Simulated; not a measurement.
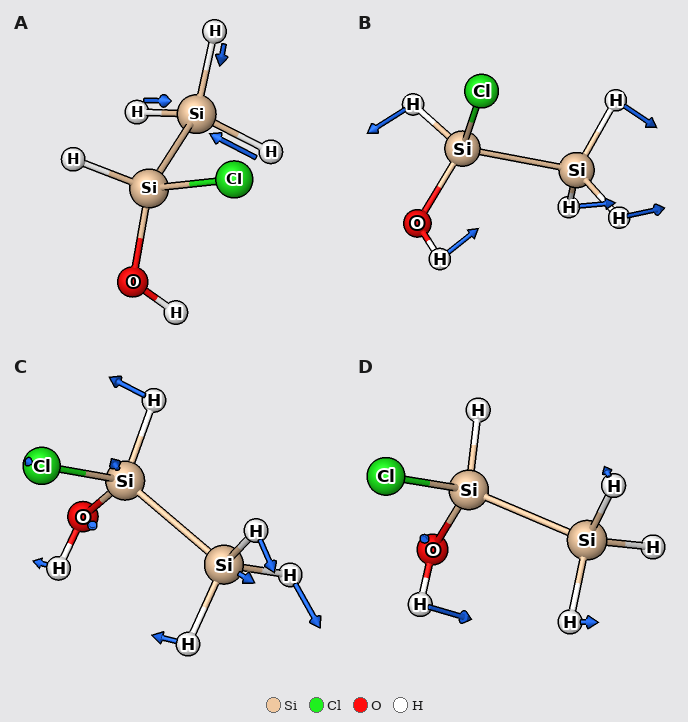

4 normal modes of one molecule or complex, as arrows. Harmonic vibrations computed with RKS PBE0-D4/def2-TZVP at a stationary point of the same level.

Question: Match the panels to the wavenumbers 223 cm⁻¹, 406 cm⁻¹, 894 cm⁻¹, 2213 cm⁻¹.

Answer: A: 2213 cm⁻¹, in-phase stretching of 2 Si–H bonds
B: 894 cm⁻¹, angle bending
C: 406 cm⁻¹
D: 223 cm⁻¹

Time and hardware: the PBE0-D4/def2-TZVP vibrational analysis behind this (9 atoms in its input) took 3.3 min on 4 threads of Intel Xeon at 2.5 GHz. The host was shared, and the program was a development build.
